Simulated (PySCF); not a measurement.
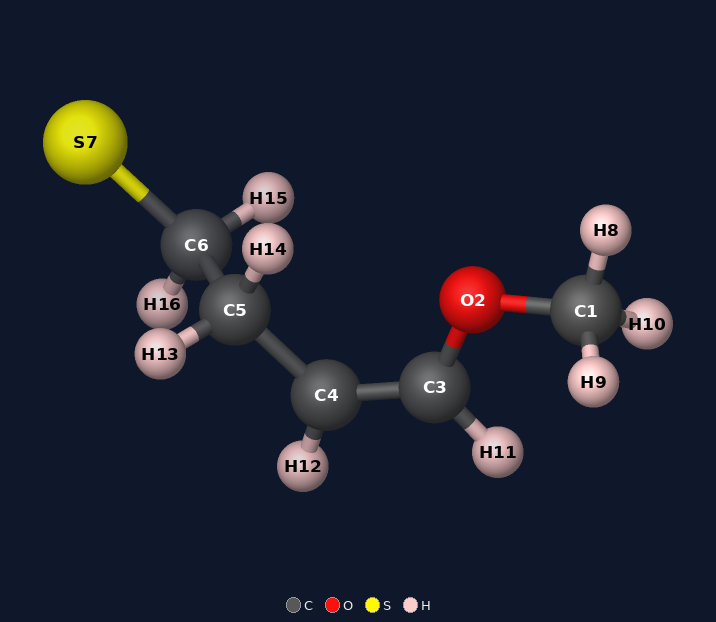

State: neutral, doublet. Computed geometry: GFN2-xTB optimisation. No frequency run is at hand to confirm it as a minimum. Computed with UKS B3LYP, pcH-1 on C H O S, non-relativistic (PySCF 2.14.0). The run warned: orbitally degenerate or nearly so: second-order g, spin-orbit hyperfine and D do not apply. Fermi-contact and spin-dipolar terms alone, no spin-orbit part.

Question. Which nucleus has the largest dipolar (anisotropic) hyperfine coupling?

Answer. 33S at S7: principal values −88.6, −87.5, 176.1 MHz.

List the isotropic and dipolar parts for the nuclei with the largest dipolar parts, one of each equivalent set.

```json
{"atom": "S7", "isotope": "33S", "a_iso (MHz)": "15.7", "dipolar part (MHz)": "−88.6, −87.5, 176.1"}
{"atom": "H16", "isotope": "1H", "a_iso (MHz)": "92.3", "dipolar part (MHz)": "−5.6, −2.1, 7.7"}
{"atom": "H15", "isotope": "1H", "a_iso (MHz)": "66.7", "dipolar part (MHz)": "−5.1, −2.4, 7.5"}
{"atom": "C6", "isotope": "13C", "a_iso (MHz)": "−15.3", "dipolar part (MHz)": "−3.4, −1.9, 5.3"}
{"atom": "H14", "isotope": "1H", "a_iso (MHz)": "−0.8", "dipolar part (MHz)": "−2.7, −2.5, 5.2"}
{"atom": "H13", "isotope": "1H", "a_iso (MHz)": "−0.8", "dipolar part (MHz)": "−2.6, −2.3, 4.9"}
{"atom": "H12", "isotope": "1H", "a_iso (MHz)": "0.6", "dipolar part (MHz)": "−1.0, −0.7, 1.7"}
{"atom": "C5", "isotope": "13C", "a_iso (MHz)": "−1.3", "dipolar part (MHz)": "−0.8, −0.6, 1.5"}
```

The PySCF run behind this (16 atoms in its input) took 91 s (wall time) on one thread of Arm Neoverse V2, with a peak memory of 0.96 GiB. The host was shared, so the time is rough.
